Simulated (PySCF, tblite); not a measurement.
# C₆H₆B₂Cl₂: geometry, infrared bands and NMR shifts

Aim: predict the infrared bands and NMR shifts of C₆H₆B₂Cl₂ (`C=C1BC(B(Cl)Cl)=CC=C1`).

Computed with tblite 0.8.0 and PySCF 2.14.0, with density-fitted response routines of our own, on a single molecule in the gas phase. Atoms count from 0, in the outputs and in this text.

### Step 1. The molecule as given

16 atoms, charge 0, multiplicity 1; geometry from: force field or distance geometry start.

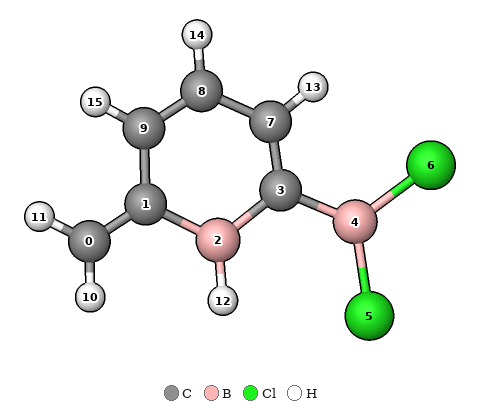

As it starts; carbon grey, boron pink, chlorine green, hydrogen white, atoms numbered; sticks join atoms by distance.

### Step 2. Relaxing the molecule with GFN2-xTB

What the job is given:

```
{"job": {"kind": "relax", "xc": "GFN2-xTB", "basis": "xTB"}, "charge": 0, "multiplicity": 1}
C     -2.571400    -0.918900    -0.008200
C     -1.413600    -0.275100    -0.004800
B     -0.048300    -1.072800    -0.044900
C      1.251800    -0.192000    -0.036000
B      2.666000    -0.906600    -0.070400
Cl     2.814000    -2.746700    -0.163800
Cl     4.233200     0.082400    -0.059200
C      1.148300     1.146500     0.037500
C     -0.160900     1.841800     0.083100
C     -1.343800     1.194100     0.073600
H     -2.633100    -1.999300    -0.056100
H     -3.515000    -0.367500     0.031300
H     -0.039100    -2.248400    -0.090600
H      2.032700     1.762200     0.046000
H     -0.169700     2.935200     0.131800
H     -2.258500     1.774000     0.119300
```

Run with:

```sh
$ OMP_NUM_THREADS=1 python probes_run.py task.json out
```

This one command runs all jobs of the session in turn.

Log:

```text
step      E/eV     max force
  0    -747.01039    2.239
  1    -747.19727    1.548
  2    -747.30405    1.129
  3    -747.39142    0.903
  4    -747.40558    0.499
  5    -747.41477    0.242
  6    -747.41864    0.165
  7    -747.42091    0.119
  8    -747.42225    0.107
  9    -747.42340    0.100
 10    -747.42454    0.089
 11    -747.42556    0.070
 12    -747.42641    0.074
 13    -747.42722    0.095
 14    -747.42819    0.092
 15    -747.42927    0.092
 16    -747.43019    0.076
 17    -747.43085    0.073
 18    -747.43143    0.067
 19    -747.43211    0.071
 20    -747.43277    0.061
 21    -747.43313    0.039
 22    -747.43327    0.029
 23    -747.43335    0.030
 24    -747.43346    0.028
 25    -747.43356    0.022
 26    -747.43362    0.012
 27    -747.43364    0.007
```

Along the way:

| step | energy from step 0 (eV) | largest force (eV/Å) |
| --- | --- | --- |
| 0 | 0.0000 | 2.2389 |
| 1 | -0.1869 | 1.5482 |
| 2 | -0.2937 | 1.1294 |
| 3 | -0.3810 | 0.9033 |
| 4 | -0.3952 | 0.4993 |
| 5 | -0.4044 | 0.2418 |
| 6 | -0.4082 | 0.1647 |
| 7 | -0.4105 | 0.1195 |
| 8 | -0.4119 | 0.1073 |
| 9 | -0.4130 | 0.1000 |
| 10 | -0.4141 | 0.0886 |
| 11 | -0.4152 | 0.0704 |
| 12 | -0.4160 | 0.0736 |
| 13 | -0.4168 | 0.0949 |
| 14 | -0.4178 | 0.0918 |
| 15 | -0.4189 | 0.0922 |
| 16 | -0.4198 | 0.0759 |
| 17 | -0.4205 | 0.0734 |
| 18 | -0.4210 | 0.0665 |
| 19 | -0.4217 | 0.0708 |
| 20 | -0.4224 | 0.0614 |
| 21 | -0.4227 | 0.0394 |
| 22 | -0.4229 | 0.0289 |
| 23 | -0.4230 | 0.0299 |
| 24 | -0.4231 | 0.0284 |
| 25 | -0.4232 | 0.0220 |
| 26 | -0.4232 | 0.0122 |
| 27 | -0.4232 | 0.0073 |

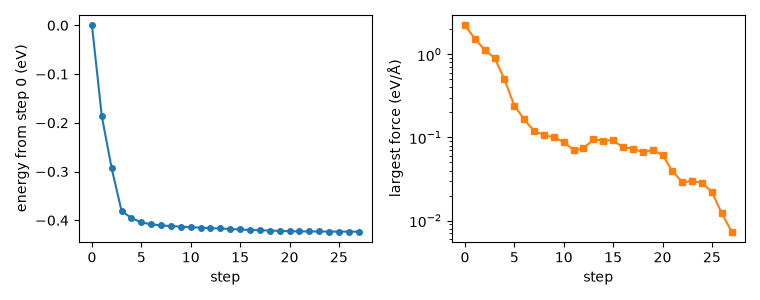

Energy and force, step by step.

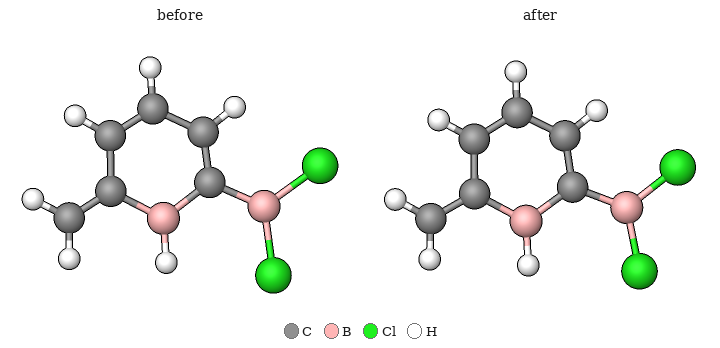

The geometry before (left) and after (right).

Distances of close pairs at the start and the end, largest changes first:

| bond | before (Å) | after (Å) | change (Å) |
| --- | --- | --- | --- |
| B4–Cl5 | 1.848 | 1.724 | -0.125 |
| B4–Cl6 | 1.853 | 1.734 | -0.119 |
| C7–C8 | 1.483 | 1.426 | -0.058 |
| C3–B4 | 1.585 | 1.551 | -0.033 |
| C3–C7 | 1.345 | 1.374 | +0.030 |
| C1–C9 | 1.473 | 1.445 | -0.028 |
| B2–C3 | 1.570 | 1.546 | -0.025 |
| C0–C1 | 1.325 | 1.349 | +0.024 |

The final coordinates are the input of the step that follows.

### Step 3. Harmonic vibrations with GFN2-xTB

What the job is given:

```
{"job": {"kind": "ir", "xc": "GFN2-xTB", "basis": "xTB"}, "charge": 0, "multiplicity": 1}
C     -2.597127    -0.878373    -0.004901
C     -1.386852    -0.283482     0.007676
B     -0.051811    -1.089383    -0.046068
C      1.249898    -0.256342    -0.028394
B      2.669775    -0.879707    -0.077454
Cl     2.912999    -2.584175    -0.157104
Cl     4.098083     0.103734    -0.055256
C      1.123149     1.110737     0.032569
C     -0.123884     1.799763     0.081721
C     -1.313104     1.157874     0.070661
H     -2.691665    -1.950232    -0.051773
H     -3.520661    -0.316753     0.030686
H     -0.058249    -2.256569    -0.097518
H      2.012674     1.730833     0.045759
H     -0.093930     2.879713     0.129131
H     -2.236893     1.721306     0.108854
```

Log:

```text
mode    cm-1     km/mol
  1      20.2      0.02
  2      75.3      0.77
  3     114.6      0.33
  4     116.8      1.85
  5     206.4      2.31
  6     260.0      0.99
  7     269.0      0.89
  8     341.6      1.76
  9     346.9      2.87
 10     378.8      1.21
 11     451.1      0.08
 12     463.4      0.55
 13     481.5     13.55
 14     579.2     22.46
 15     614.9      0.02
 16     733.4    113.97
 17     735.5     77.00
 18     787.7     50.28
 19     800.3      8.15
 20     875.8      1.84
 21     893.6     62.28
 22     915.3      0.13
 23     921.4     13.21
 24     931.5      9.21
 25     955.7      1.61
 26    1041.7     73.97
 27    1099.2     12.24
 28    1185.0    117.42
 29    1192.2     87.49
 30    1276.6      7.78
 31    1313.0     26.60
 32    1371.1     13.41
 33    1406.5      9.61
 34    1484.4    304.88
 35    1591.6     33.59
 36    1599.5     38.26
 37    2663.2     95.16
 38    3033.5     24.32
 39    3044.9     21.92
 40    3058.2     22.93
 41    3072.6     53.81
 42    3121.5     15.04
```

Which atoms move in the most intense modes:

```
cm⁻¹  km/mol                                 atoms
 733   114.0            B2 37 %, H12 36 %, C3 11 %
 736    77.0                               B4 67 %
 894    62.3   H12 29 %, B2 24 %, C7 19 %, B4 14 %
1042    74.0   H12 40 %, B4 20 %, B2 16 %, C3 12 %
1185   117.4  B2 20 %, H14 19 %, C3 19 %, H15 17 %
1192    87.5                     H14 37 %, C3 22 %
1484   304.9             C7 46 %, C3 24 %, C8 18 %
2663    95.2                              H12 92 %
```

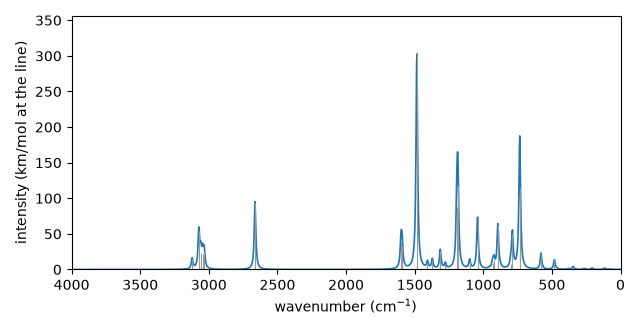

The infrared spectrum from these modes, unscaled. Lines are broadened to a width of 14 cm⁻¹ (Lorentzian).

### Step 4. NMR shieldings: PBE0/pcSseg-1

Settings changed since step 3:

```diff
@@ -1,2 +1,2 @@
-{"job": {"kind": "ir", "xc": "GFN2-xTB", "basis": "xTB"}, "charge": 0, "multiplicity": 1}
+{"job": {"kind": "nmr", "xc": "PBE0", "basis": "pcSseg-1"}, "charge": 0, "multiplicity": 1}
 C     -2.597127    -0.878373    -0.004901
```

With the program's defaults for keys left out, this is: GIAO PBE0/pcSseg-1 NMR shielding, non-relativistic, gas phase.

Log:

```text
coarse grid: 15656 points
cycle   1  E = -1201.5690248917  dE =  1.541e+00  |g| = 4.315e-01  |ddm| = 3.953e+00
cycle   2  E = -1201.5379477952  dE =  3.108e-02  |g| = 5.603e-01  |ddm| = 1.103e+00
cycle   3  E = -1201.6210663808  dE = -8.312e-02  |g| = 1.273e-01  |ddm| = 6.476e-01
cycle   4  E = -1201.6249896853  dE = -3.923e-03  |g| = 4.516e-02  |ddm| = 1.410e-01
cycle   5  E = -1201.6254954142  dE = -5.057e-04  |g| = 1.561e-02  |ddm| = 5.510e-02
cycle   6  E = -1201.6255588802  dE = -6.347e-05  |g| = 5.578e-03  |ddm| = 1.982e-02
cycle   7  E = -1201.6255669022  dE = -8.022e-06  |g| = 1.624e-03  |ddm| = 6.823e-03
final grid: 145392 points
cycle   8  E = -1201.6786500769  dE = -4.580e-05  |g| = 7.822e-03  |ddm| = 4.451e-02
cycle   9  E = -1201.6786453450  dE =  4.732e-06  |g| = 8.566e-03  |ddm| = 1.652e-02
cycle  10  E = -1201.6786648612  dE = -1.952e-05  |g| = 1.782e-03  |ddm| = 9.797e-03
cycle  11  E = -1201.6786656590  dE = -7.978e-07  |g| = 5.286e-04  |ddm| = 2.172e-03
cycle  12  E = -1201.6786657314  dE = -7.237e-08  |g| = 9.711e-05  |ddm| = 5.109e-04
cycle  13  E = -1201.6786657333  dE = -1.956e-09  |g| = 4.988e-05  |ddm| = 1.348e-04
cycle  14  E = -1201.6786657340  dE = -6.225e-10  |g| = 1.391e-05  |ddm| = 5.364e-05
converged SCF energy = -1201.6786657340

GIAO shielding tensors (ppm)
atom      isotropic    diamagn.    paramagn.     s11        s22        s33       span
  0 C       14.225     252.065    -237.840    -95.450     -4.894    143.020    238.469
  1 C       30.089     259.070    -228.981    -81.572    -22.854    194.694    276.266
  2 B       45.682     190.268    -144.586     -3.663     18.523    122.187    125.850
  3 C       39.778     259.880    -220.102    -56.967    -16.529    192.829    249.796
  4 B       44.907     189.466    -144.559     17.837     37.802     79.081     61.244
  5 Cl     700.675    1146.410    -445.735    445.636    733.813    922.576    476.940
  6 Cl     743.511    1146.436    -402.925    476.153    796.571    957.809    481.655
  7 C       14.312     254.656    -240.344   -106.981     -9.659    159.576    266.556
  8 C       53.745     253.851    -200.106    -52.130     52.477    160.890    213.020
  9 C       32.518     254.111    -221.593    -72.788     22.750    147.590    220.378
 10 H       24.187      29.877      -5.691     20.850     23.416     28.294      7.443
 11 H       24.143      29.772      -5.630     20.304     24.119     28.004      7.700
 12 H       24.689      31.972      -7.283     20.153     23.524     30.390     10.237
 13 H       22.844      31.589      -8.746     19.230     19.453     29.848     10.618
 14 H       24.645      30.440      -5.795     21.891     24.234     27.809      5.918
 15 H       24.257      32.053      -7.795     22.508     22.589     27.675      5.167
```

It took 46 s on 1 thread of Arm Neoverse V2, shared host; peak memory 0.95 GiB.

Shifts follow as δ = σ(reference) − σ, with reference shieldings (ppm) from runs at the same level and on the same kind of geometry: 1H TMS 31.72, 13C TMS 186.9, 11B BF3·OEt2 100.1, 35Cl HCl 950. The references are single molecules in the gas phase. Atoms listed in one row are averaged.

```
   atoms                                              environment  σ (ppm)  δ (ppm)  δ scaled to CDCl3
      C0                                     terminal =CH2 carbon     14.2    172.7              166.6
      C7                                                alkene CH     14.3    172.6              166.6
      C1                          fully substituted alkene carbon     30.1    156.8              151.2
      C9                                                alkene CH     32.5    154.4              148.8
      C3                          fully substituted alkene carbon     39.8    147.1              141.7
      C8                                                alkene CH     53.7    133.2              128.1
     H13                                 hydrogen on an alkene CH    22.84     8.87               8.47
     H11                       hydrogen on a terminal =CH2 carbon    24.14     7.57               7.25
     H10                       hydrogen on a terminal =CH2 carbon    24.19     7.53               7.20
     H15                                 hydrogen on an alkene CH    24.26     7.46               7.14
     H14                                 hydrogen on an alkene CH    24.64     7.07               6.77
     H12  hydrogen on a boron bonded to 2 C, in a 6-membered ring    24.69     7.03                  –
      B4                                  boron bonded to C, 2 Cl     44.9     55.2                  –
      B2             boron bonded to 2 C, H, in a 6-membered ring     45.7     54.4                  –
Cl5, Cl6                                     chlorine bonded to B      722      228                  –
```

The scaled column applies a straight-line fit of computed shieldings to shifts measured in CDCl3, with any fitted terms for Cl, Br or S neighbours (root-mean-square error 0.16 ppm for H, 1.9 ppm for C).

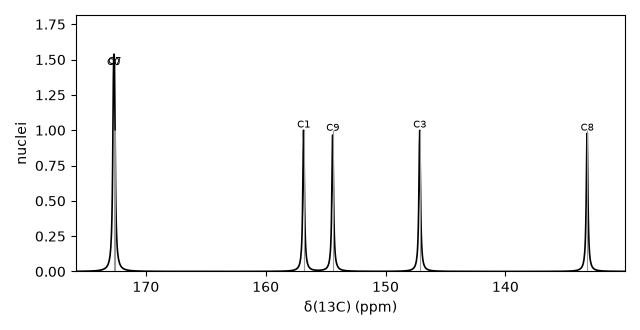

13C lines at the computed shifts, without couplings. Lines are broadened to a width of 0.16 ppm (Lorentzian).

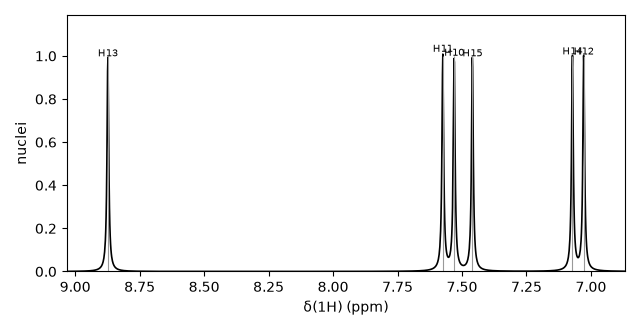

1H lines at the computed shifts, without couplings. Lines are broadened to a width of 0.01 ppm (Lorentzian).

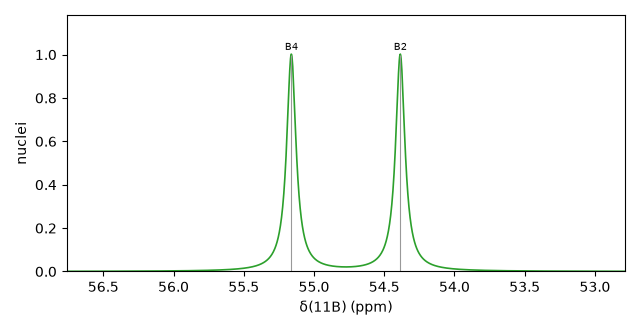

11B lines at the computed shifts, without couplings. Lines are broadened to a width of 0.08 ppm (Lorentzian).

The run also stored atomic charges by several schemes (e):

```
   atoms  Mulliken    IAO  Hirshfeld  ESP fit
      C0     -0.02  -0.18      -0.01    -0.33
      C1     -0.48  -0.11      -0.06     0.18
      B2      0.57   0.08       0.10     0.02
      C3     -0.56  -0.28      -0.17     0.12
      B4      0.53   0.12       0.14     0.08
Cl5, Cl6     -0.20  -0.06      -0.07    -0.11
      C7     -0.02  -0.03       0.01    -0.16
      C8     -0.12  -0.17      -0.05    -0.11
      C9     -0.01  -0.10      -0.02    -0.29
```

Mulliken charges:

C0 -0.02; C1 -0.48; B2 0.57; C3 -0.56; B4 0.53; Cl5 -0.19; Cl6 -0.21; C7 -0.02; C8 -0.12; C9 -0.01; H10 0.13; H11 0.12; H12 -0.03; H13 0.11; H14 0.09; H15 0.09

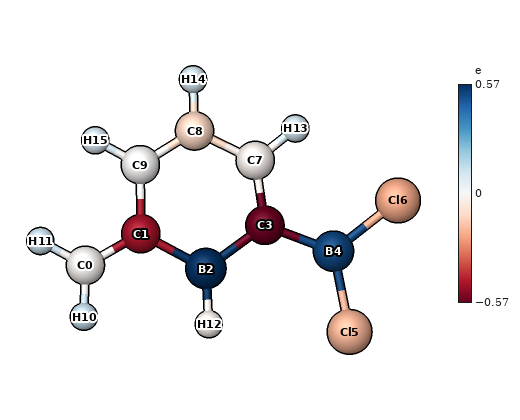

Mulliken charges, as colours on the atoms.

Mayer bond orders: C0–C1 1.82, C1–B2 0.89, B2–C3 1.02, C3–B4 1.04, B4–Cl5 1.14, B4–Cl6 1.11, C3–C7 1.63, C7–C8 1.24, C8–C9 1.69, C9–C1 1.12.

Ring of atoms C1, B2, C3, C7, C8, C9: NICS(0) 3.2, NICS(1) -2.7, NICS(1)zz -3.5 ppm (means of both faces).

### Step 5. Outcome

| quantity | value |
| --- | --- |
| strongest single infrared mode (GFN2-xTB) | 1484 cm⁻¹, 305 km/mol |
| zero-point energy (GFN2-xTB) | 65.5 kcal/mol |
| 13C shifts against TMS (PBE0/pcSseg-1) | 172.7, 172.6, 156.8, 154.4, 147.1, 133.2 ppm |
| 1H shifts against TMS (PBE0/pcSseg-1) | 8.87, 7.57, 7.53, 7.46, 7.07, 7.03 ppm |
| 11B shifts against BF3·OEt2 (PBE0/pcSseg-1) | 55.2, 54.4 ppm |
| 35Cl shifts against HCl (PBE0/pcSseg-1, means over atoms taken as alike) | 228 ppm |

**Reading.** Relaxing lowered the energy by 0.423 eV in 27 steps; the close pair that moved most is B4–Cl5, from 1.848 to 1.724 Å. All 42 modes are real, so the xTB geometry is a minimum. The strongest single mode, at 1484 cm⁻¹, is spread over several atoms, C7, C3, C8 among them. GFN2-xTB is a fitted tight-binding method: band positions and strengths are rough. Its intensities can rank the bands wrongly. At PBE0/pcSseg-1: The largest span, 479 ppm, is at Cl5, Cl6, where the paramagnetic term is -424 ppm.
